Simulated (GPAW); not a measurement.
# 1T-GeSe2 monolayer in an electric field, part 2 of 2

How does 1T-GeSe2 monolayer screen a perpendicular field?

GPAW 26.7.0; GPAW, PAW setups; layer in a repeated cell with vacuum, relaxation of atoms and in-plane cell (the session's first sound run).

So far. Step 5 (Field on): The dipole is now -0.0331 e Å, against 8.1e-4 in the run without a field. Step 8 (In a field): The dipole is now 0.0331 e Å, against 8.1e-4 in the run without a field.

**9. Field on (continued)**

Level of this step: GPAW, PAW setups; slab in vacuum (GPAW).

Table of electrostatic potential energy of an electron (without an applied field's), less the Fermi level, planar mean by z:

```csv
z (Å),"electrostatic potential energy of an electron (without an applied field's), less the Fermi level, planar mean (eV)"
0,5.61
2,6.14
4,6.14
6,6.13
8,3.68
10,-5.55
12,-16.2
14,4.96
16,5.08
18,5.08
20,5.08
```

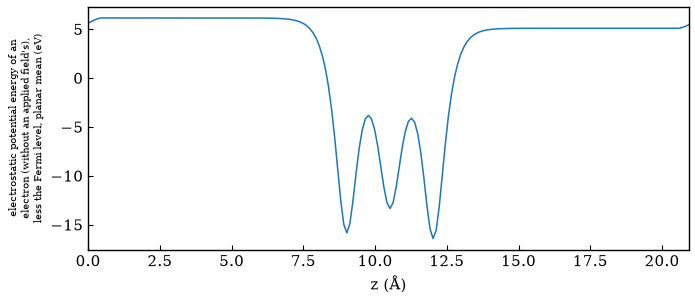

Electrostatic potential energy of an electron (without an applied field's), less the Fermi level, planar mean against z.

The dipole is now 0.0663 e Å, against 8.1e-4 in the run without a field.

**10. Field on**

File run.py:

```python
import json
import numpy as np
from ase import Atoms
from gpaw import GPAW, PW
from gpaw.external import ConstantElectricField

slab = Atoms(
    ['Se', 'Ge', 'Se'],
    positions=[
        [1.81220, 1.04628, 9.00000],
        [0.00000, 0.00000, 10.51730],
        [0.00000, 2.09255, 12.03460]],
    cell=[[3.62441, -0.0, 0.0], [-1.8122, 3.13883, 0.0], [0.0, 0.0, 21.0346]],
    pbc=[True, True, False])

slab.calc = GPAW(mode=PW(400), xc='PBE', kpts={'size': (12, 12, 1), 'gamma': True},
                 occupations={'name': 'fermi-dirac', 'width': 0.05}, nbands='200%',
                 convergence={'density': 1e-05}, maxiter=200,
                 poissonsolver={'dipolelayer': 'xy'},
                 external=ConstantElectricField(0.3, [0, 0, 1]),
                 symmetry={'tolerance': 1e-3}, txt='slab.txt')
result = {}
energy = slab.get_potential_energy()
fermi = slab.calc.get_fermi_level()
v = slab.calc.get_electrostatic_potential().mean((0, 1)) - fermi
n = slab.calc.get_pseudo_density().mean((0, 1))
L = slab.cell[2, 2]
z = np.arange(len(v)) * L / len(v)
low, high = slab.positions[:, 2].min(), slab.positions[:, 2].max()
below, above = np.interp([low - 6.8, high + 6.8], z, v)
slopes = [np.interp(x, z, np.gradient(v, z)) for x in (low - 6.8, high + 6.8)]
eps = np.array([[slab.calc.get_eigenvalues(k, s) for k in range(len(slab.calc.get_ibz_k_points()))]
                for s in range(slab.calc.get_number_of_spins())]) - fermi
top, bottom = eps[eps < 0].max(), eps[eps > 0].min()
dipole = slab.get_dipole_moment()[2]
print(f'energy {energy:.4f} eV, Fermi level {fermi:.4f} eV, dipole {dipole:.5f} e A')
print(f'potential 6.8 A off the faces, from the Fermi level: lower {below:.4f} eV, upper {above:.4f} eV')
print(f'slope of the potential there: lower {slopes[0]:.5f}, upper {slopes[1]:.5f} eV/A')
print(f'nearest levels on the mesh: {top:.4f} and {bottom:.4f} eV')
print('magnetic moment', round(slab.get_magnetic_moment(), 3))
result.update(energy=energy, fermi=fermi, dipole=dipole, below=below, above=above, slopes=slopes, edges=[top, bottom],
              z=z.tolist(), v=v.tolist(), n=n.tolist(), positions=slab.positions.tolist(),
              forces=slab.get_forces(apply_constraint=False).tolist(), moments=slab.get_magnetic_moments().tolist())
json.dump(result, open('result.json', 'w'))
```

Command:

```sh
$ OMP_NUM_THREADS=1 OPENBLAS_NUM_THREADS=1 python run.py
```

The log of the run:

```text
energy -11.8943 eV, Fermi level -2.4089 eV, dipole 0.09946 e A
potential 6.8 A off the faces, from the Fermi level: lower 6.4056 eV, upper 4.8236 eV
slope of the potential there: lower -0.00011, upper 0.00011 eV/A
nearest levels on the mesh: -0.0442 and 0.0716 eV
magnetic moment 0.0
```

The job ended after 75 s (1 thread of Intel Xeon Platinum 8488C (Sapphire Rapids), shared host; peak memory 0.33 GiB).

The dipole is now 0.0995 e Å, against 8.1e-4 in the run without a field.

**11. The series**

The members are put on one axis.

This step: induced dipole against applied field (GPAW 26.7.0).

Table of dipole along the normal by field:

```csv
field (V/Å),dipole along the normal (e·Å)
-0.200,-0.0663
-0.100,-0.0331
-0.050,-0.0166
0.000,8.1e-4
0.050,0.0166
0.100,0.0331
0.200,0.0663
0.300,0.0995
```

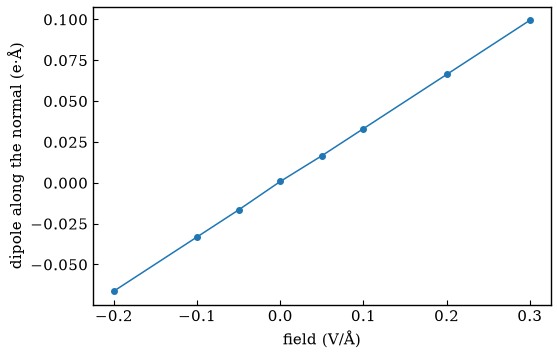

Dipole along the normal, plotted against field.

**12. A changed run**

One more run, with changed settings.

This step: GPAW, PAW setups; slab in vacuum (GPAW 26.7.0).

run.py, as its differences from that of step 10:

```diff
@@ -4,3 +4,2 @@
 from gpaw import GPAW, PW
-from gpaw.external import ConstantElectricField
 
@@ -16,6 +15,5 @@
 slab.calc = GPAW(mode=PW(400), xc='PBE', kpts={'size': (12, 12, 1), 'gamma': True},
-                 occupations={'name': 'fermi-dirac', 'width': 0.05}, nbands='200%',
-                 convergence={'density': 1e-05}, maxiter=200,
+                 occupations={'name': 'fermi-dirac', 'width': 2.0}, nbands='200%',
+                 convergence={'density': 1e-05}, maxiter=75,
                  poissonsolver={'dipolelayer': 'xy'},
-                 external=ConstantElectricField(0.3, [0, 0, 1]),
                  symmetry={'tolerance': 1e-3}, txt='slab.txt')
```

The log of the run:

```text
energy -11.6853 eV, Fermi level -3.2105 eV, dipole 0.00081 e A
potential 6.8 A off the faces, from the Fermi level: lower 7.5103 eV, upper 7.5103 eV
slope of the potential there: lower -0.10218, upper 0.10218 eV/A
nearest levels on the mesh: -0.1832 and 0.0599 eV
magnetic moment 0.0
```

Elapsed: 44 s, on 1 thread; peak memory 0.21 GiB.

The run finished. A setting was moved off its sound value on purpose, so it serves as a test and not as the result.

The fault put into the input: a smearing of electronvolts (width = 2.0).

**13. Outcome**

| Quantity | Value |
| --- | --- |
| work function, both faces | 5.61 eV |
| dipole along the normal | 8.1e-4 e Å, near the numerical noise |
| induced dipole per field | 0.331 e Å per V/Å |
| out-of-plane polarisability per area, α/(ε0 A) | 5.27 Å |

**Reading.** The field induces 0.331 e Å per V/Å, a polarisable thickness α/(ε0 A) of 5.27 Å beside 3.03 Å between the outermost nuclei. A perfect conductor would give the distance between its two image planes; a dielectric of thickness t gives t(1 - 1/ε). The induced dipole is linear in the field over this range. The starting lattice was a guess from atomic radii; the relaxation moved it by 10 %. The small printed dipole stands for a step of -13 meV from the lower to the upper face, and the probes find 4.3e-10 meV; values this small are near the numerical noise of both. The layer's cell and atoms come from the relaxation; spin-orbit coupling and temperature are left out.

[Logs are printed without paths, hosts, clocks, repeated set-up lines and the standing remarks that a program may print on its own settings, such as how far it seeks lower states.]

[Hosts, paths, dates, database ids (printed as entryN), source tags and the programs' standing remarks are cut or masked in the printed files.]
